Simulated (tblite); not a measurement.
Saddle-point search, with input and output: C₃H₁₂P₂Pd

The run: saddle-point search of C₃H₁₂P₂Pd (Pd(PH3)2(C3H6)), SMILES C[CH]1=[CH2]->[Pd]<-1(<-[PH3])<-[PH3]. Method and program: GFN2-xTB saddle search (eigenvector following) and harmonic vibrations, gas phase (tblite 0.8.0).

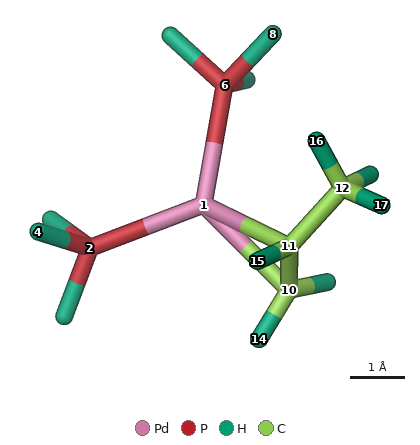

The structure as given in the input (stick view, seen at a tilt; atoms are numbered from 1 in the order of the input). Sticks mark near contacts.

The input:
```
{"job": {"xc": "GFN2-xTB", "basis": "xTB", "kind": "saddle"}, "charge": 0, "multiplicity": 1}
Pd     0.559086     0.222465    -0.187150
P      2.582298     0.576224    -1.335537
H      3.415537     1.645672    -1.027355
H      2.412084     0.981233    -2.657156
H      3.643041    -0.268924    -1.644335
P     -0.448840     2.156604     0.709143
H      0.091410     2.442402     1.960981
H     -1.743054     2.475373     1.106270
H     -0.199417     3.434664     0.223592
C      0.180556    -1.942536     0.504060
C     -0.910114    -1.543784    -0.194486
C     -2.197293    -1.084061     0.433213
H      0.190395    -1.888429     1.592246
H      0.980269    -2.503385     0.028383
H     -0.967704    -1.776737    -1.263599
H     -2.601582    -0.219947    -0.099967
H     -2.937523    -1.885322     0.370565
H     -2.049148    -0.821511     1.481134
```

The first line tells a small driver script what to run in tblite; the rest is the geometry in Å.

Launched with:
```bash
OMP_NUM_THREADS=1 python <driver script> task.json out
```

What the program printed:
```
step      E/eV     max force
  0    -602.43978   0.0298
  1    -602.44053   0.0606
  2    -602.44071   0.0215
  3    -602.44125   0.0248
  4    -602.44082   0.0447
  5    -602.43976   0.0722
  6    -602.43932   0.0342
  7    -602.43813   0.0845
  8    -602.43911   0.0199
  9    -602.43885   0.0408
 10    -602.43865   0.0407
 11    -602.43864   0.0424
 12    -602.43881   0.0219
 13    -602.43832   0.1349
 14    -602.43902   0.0203
 15    -602.43912   0.0464
 16    -602.43908   0.0061
 17    -602.43918   0.0055
 18    -602.43928   0.0232
 19    -602.43923   0.0052
 20    -602.43930   0.0052
 21    -602.43936   0.0052
 22    -602.43943   0.0123
 23    -602.43948   0.0197
 24    -602.43950   0.0243
 25    -602.43953   0.0262
 26    -602.43960   0.0078
 27    -602.43960   0.0312
 28    -602.43963   0.0044
 29    -602.43965   0.0097
 30    -602.43966   0.0110
 31    -602.43968   0.0073
 32    -602.43970   0.0087
 33    -602.43970   0.0044
 34    -602.43971   0.0051
 35    -602.43971   0.0017
lowest wavenumbers (cm-1): -49.8 29.0 43.5 54.5 61.2 70.9
```

Trajectory as extended XYZ (Å, eV, eV/Å), 6 of the 12 frames kept, from step=0 to step=35:
```
18
Properties=species:S:1:pos:R:3:forces:R:3 step=0 energy=-602.43978
Pd    0.5591    0.2225   -0.1871   -0.0080  -0.0030  -0.0130
P     2.5823    0.5762   -1.3355    0.0100   0.0010   0.0130
H     3.4155    1.6457   -1.0274    0.0160  -0.0010   0.0000
H     2.4121    0.9812   -2.6572   -0.0140  -0.0050   0.0140
H     3.6430   -0.2689   -1.6443    0.0060   0.0010   0.0020
P    -0.4488    2.1566    0.7091   -0.0070   0.0000  -0.0110
H     0.0914    2.4424    1.9610    0.0020  -0.0100  -0.0120
H    -1.7431    2.4754    1.1063   -0.0020   0.0000   0.0020
H    -0.1994    3.4347    0.2236   -0.0130   0.0040  -0.0020
C     0.1806   -1.9425    0.5041    0.0030  -0.0060  -0.0020
C    -0.9101   -1.5438   -0.1945    0.0020   0.0020  -0.0010
C    -2.1973   -1.0841    0.4332    0.0070   0.0000   0.0020
H     0.1904   -1.8884    1.5922    0.0020   0.0010   0.0020
H     0.9803   -2.5034    0.0284    0.0020  -0.0050  -0.0030
H    -0.9677   -1.7767   -1.2636   -0.0230   0.0180  -0.0060
H    -2.6016   -0.2199   -0.1000    0.0070  -0.0030   0.0050
H    -2.9375   -1.8853    0.3706    0.0070   0.0030   0.0000
H    -2.0491   -0.8215    1.4811    0.0030   0.0020   0.0100
18
Properties=species:S:1:pos:R:3:forces:R:3 step=6 energy=-602.43932
Pd    0.5769    0.2365   -0.1735    0.0000   0.0000  -0.0010
P     2.5847    0.5585   -1.3493    0.0130   0.0160  -0.0040
H     3.5199    1.5228   -0.9865   -0.0120  -0.0150  -0.0050
H     2.3917    1.0982   -2.6195    0.0050  -0.0080   0.0180
H     3.5558   -0.3380   -1.7855   -0.0020   0.0080   0.0030
P    -0.4639    2.1428    0.7372    0.0080   0.0320   0.0090
H     0.1988    2.5519    1.8934   -0.0180  -0.0050  -0.0280
H    -1.7255    2.3497    1.2875    0.0140   0.0030  -0.0050
H    -0.4187    3.4109    0.1667   -0.0060  -0.0290   0.0130
C     0.1786   -1.9332    0.5566   -0.0030   0.0000  -0.0050
C    -0.8841   -1.5458   -0.1873    0.0000   0.0000   0.0020
C    -2.1877   -1.0652    0.3867   -0.0010  -0.0010   0.0030
H     0.1483   -1.8613    1.6430    0.0020  -0.0030  -0.0070
H     1.0008   -2.4929    0.1193   -0.0040   0.0010  -0.0040
H    -0.9052   -1.7843   -1.2567   -0.0030   0.0030   0.0030
H    -2.5465   -0.1859   -0.1555    0.0000  -0.0040   0.0070
H    -2.9423   -1.8479    0.2800    0.0050   0.0040   0.0040
H    -2.0818   -0.8168    1.4435    0.0010  -0.0010  -0.0030
18
Properties=species:S:1:pos:R:3:forces:R:3 step=12 energy=-602.43881
Pd    0.5798    0.2530   -0.1558    0.0000   0.0000   0.0000
P     2.5505    0.5476   -1.3946    0.0120   0.0160  -0.0090
H     3.5487    1.3932   -0.9191   -0.0130  -0.0140  -0.0080
H     2.4233    1.2314   -2.6012    0.0040  -0.0090   0.0170
H     3.4601   -0.3698   -1.9127   -0.0030   0.0070   0.0010
P    -0.4489    2.1372    0.7978    0.0030   0.0120   0.0050
H     0.2802    2.7164    1.8322   -0.0070  -0.0030  -0.0100
H    -1.6659    2.2971    1.4534    0.0050   0.0010  -0.0020
H    -0.5760    3.3373    0.1065   -0.0010  -0.0110   0.0060
C     0.1714   -1.9355    0.6071   -0.0010   0.0010  -0.0010
C    -0.8642   -1.5706   -0.1800    0.0010   0.0000   0.0010
C    -2.1805   -1.0650    0.3383    0.0010   0.0000   0.0000
H     0.1046   -1.8432    1.6895    0.0000   0.0000  -0.0020
H     1.0187   -2.4848    0.2064   -0.0020   0.0010   0.0000
H    -0.8450   -1.8190   -1.2467    0.0000   0.0000   0.0020
H    -2.4907   -0.1701   -0.2103    0.0010  -0.0010   0.0010
H    -2.9496   -1.8255    0.1880    0.0010   0.0010   0.0000
H    -2.1165   -0.8297    1.4012    0.0000   0.0000  -0.0010
18
Properties=species:S:1:pos:R:3:forces:R:3 step=22 energy=-602.43943
Pd    0.5816    0.2526   -0.1519    0.0000   0.0000   0.0000
P     2.5543    0.5442   -1.3885    0.0060   0.0060  -0.0030
H     3.5853    1.3009   -0.8401   -0.0050  -0.0050  -0.0040
H     2.4780    1.3215   -2.5406    0.0020  -0.0040   0.0070
H     3.4255   -0.3752   -1.9652   -0.0010   0.0030   0.0000
P    -0.4491    2.1366    0.7974    0.0020   0.0120   0.0020
H     0.3088    2.8296    1.7359   -0.0070  -0.0040  -0.0070
H    -1.6276    2.2715    1.5248    0.0030   0.0010  -0.0020
H    -0.6978    3.2746    0.0371    0.0010  -0.0090   0.0070
C     0.1702   -1.9450    0.5947    0.0000   0.0000   0.0000
C    -0.8684   -1.5690   -0.1824    0.0000   0.0000   0.0000
C    -2.1794   -1.0630    0.3488    0.0000   0.0000   0.0000
H     0.1104   -1.8631    1.6782    0.0000   0.0000   0.0000
H     1.0139   -2.4921    0.1834    0.0000   0.0000   0.0000
H    -0.8562   -1.8058   -1.2518    0.0000   0.0000   0.0000
H    -2.4881   -0.1603   -0.1878    0.0000   0.0000   0.0000
H    -2.9530   -1.8179    0.1942    0.0000   0.0000   0.0000
H    -2.1084   -0.8401    1.4139    0.0000   0.0000   0.0000
18
Properties=species:S:1:pos:R:3:forces:R:3 step=28 energy=-602.43963
Pd    0.5768    0.2547   -0.1615    0.0000   0.0000   0.0000
P     2.5528    0.5443   -1.3937    0.0030   0.0030  -0.0010
H     3.6119    1.2019   -0.7757   -0.0030  -0.0020  -0.0020
H     2.5348    1.4105   -2.4826    0.0010  -0.0020   0.0030
H     3.3849   -0.3719   -2.0300    0.0000   0.0010   0.0000
P    -0.4563    2.1390    0.7834    0.0000   0.0010   0.0000
H     0.3076    2.8667    1.6892   -0.0010   0.0000  -0.0010
H    -1.6210    2.2677    1.5335    0.0000   0.0000   0.0000
H    -0.7438    3.2545    0.0045    0.0000  -0.0010   0.0000
C     0.1743   -1.9441    0.5892    0.0000   0.0000   0.0000
C    -0.8711   -1.5702   -0.1797    0.0000   0.0000   0.0000
C    -2.1785   -1.0659    0.3616    0.0000   0.0000   0.0000
H     0.1230   -1.8617    1.6731    0.0000   0.0000   0.0000
H     1.0157   -2.4897    0.1714    0.0000   0.0000   0.0000
H    -0.8668   -1.8070   -1.2492    0.0000   0.0000   0.0000
H    -2.4930   -0.1642   -0.1731    0.0000   0.0000   0.0000
H    -2.9521   -1.8222    0.2138    0.0000   0.0000   0.0000
H    -2.0993   -0.8422    1.4260    0.0000   0.0000   0.0000
18
Properties=species:S:1:pos:R:3:forces:R:3 step=35 energy=-602.43971
Pd    0.5685    0.2595   -0.1751    0.0000   0.0000   0.0000
P     2.5479    0.5456   -1.4028    0.0010   0.0010   0.0000
H     3.6325    1.0836   -0.7168   -0.0010  -0.0010  -0.0010
H     2.6010    1.5001   -2.4135    0.0000  -0.0010   0.0010
H     3.3358   -0.3617   -2.1046    0.0000   0.0010   0.0000
P    -0.4674    2.1438    0.7657    0.0000   0.0010   0.0000
H     0.2990    2.8871    1.6568   -0.0010  -0.0010  -0.0010
H    -1.6260    2.2702    1.5258    0.0000   0.0000   0.0000
H    -0.7719    3.2490   -0.0215    0.0000  -0.0010   0.0010
C     0.1817   -1.9388    0.5850    0.0000   0.0000   0.0000
C    -0.8721   -1.5720   -0.1759    0.0000   0.0000   0.0000
C    -2.1767   -1.0713    0.3752    0.0000   0.0000   0.0000
H     0.1396   -1.8527    1.6690    0.0000   0.0000   0.0000
H     1.0216   -2.4824    0.1617    0.0000   0.0000   0.0000
H    -0.8763   -1.8126   -1.2444    0.0000   0.0000   0.0000
H    -2.4999   -0.1730   -0.1601    0.0000   0.0000   0.0000
H    -2.9483   -1.8315    0.2373    0.0000   0.0000   0.0000
H    -2.0889   -0.8430    1.4380    0.0000   0.0000   0.0000
```

Summary:

| quantity | value |
| --- | --- |
| outcome | converged |
| total energy | −602.4397 eV |
| point group | C1 |
| hardware | 1 CPU thread, shared host |
| wall time | 12 s |
| peak memory | 0.19 GiB |

Hardware: one thread of Arm Neoverse V1. The machine was shared with other jobs.
